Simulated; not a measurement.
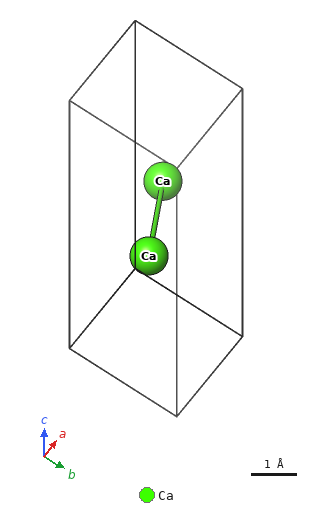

Solid Ca (built on the hcp type), before the relaxation. The picture is a ball-and-stick view of the cell of the calculation, seen from a free direction.

These are results of DFT PBE, scalar-relativistic, plane waves, PAW, not measurements.

Input
```yaml
crystal:
  lattice:
    - [3.9453825678, 0.0, 0.0]
    - [-1.9726912839, 3.4168015314, 0.0]
    - [0.0, 0.0, 6.4441248608]
  atoms:
    - { symbol: Ca, position: [0.3333333333, 0.6666666667, 0.75] }
    - { symbol: Ca, position: [0.6666666667, 0.3333333333, 0.25] }
basis:
  ecutwfc: 600
  ecutrho_ratio: 5
kpoints:
  mp_grid: { grid: [12, 12, 8] }
hamiltonian:
  xc: pbe
scf:
  occupations: { method: gaussian, width: 0.05 }
output:
  forces: true
  stress: true
  eigenvalues: true
relax:
  f_tol: 0.01
  max_steps: 60
  cell: { stress_tol: 0.15 }
```

**What does the optimiser find from here?**

No atom moves by more than 0.005 Å relative to the cell. The drawn cell changes as follows: a = b 3.945 → 3.906 Å (−1.0 %), c 6.444 → 6.406 Å (−0.6 %); the volume changes by −2.6 %. Near-neighbour distances that change, for instance: Ca1–Ca1 3.945 → 3.906 Å, Ca1–Ca2 3.946 → 3.917 Å. The space group stays P6_3/mmc (No. 194). The energy falls by 1.5 meV per atom in 2 accepted moves (3 points after the start). All forces vanish by symmetry, so only the cell relaxes. The pressure goes from −0.42 to 0.01 GPa. At 1 point the geometry stayed and the basis and grid were re-selected for the new cell (energy shift of less than 0.05 meV per atom at most each time).

The structure at the end:

```
Ca
1.0
     3.90569    0.00000    0.00000
    -1.95285    3.38243    0.00000
     0.00000    0.00000    6.40640
Ca
2
Direct
  0.33333 0.66667 0.75000
  0.66667 0.33333 0.25000
```

After the run, drawn alike:

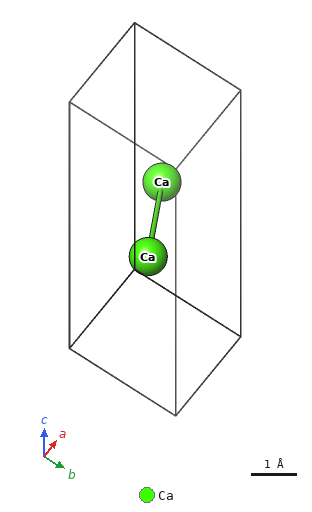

Time and hardware: the PBE cell relaxation behind this (2 atoms in its input) needed 6.4 s on 2 threads (processor not recorded). The program was a development build.
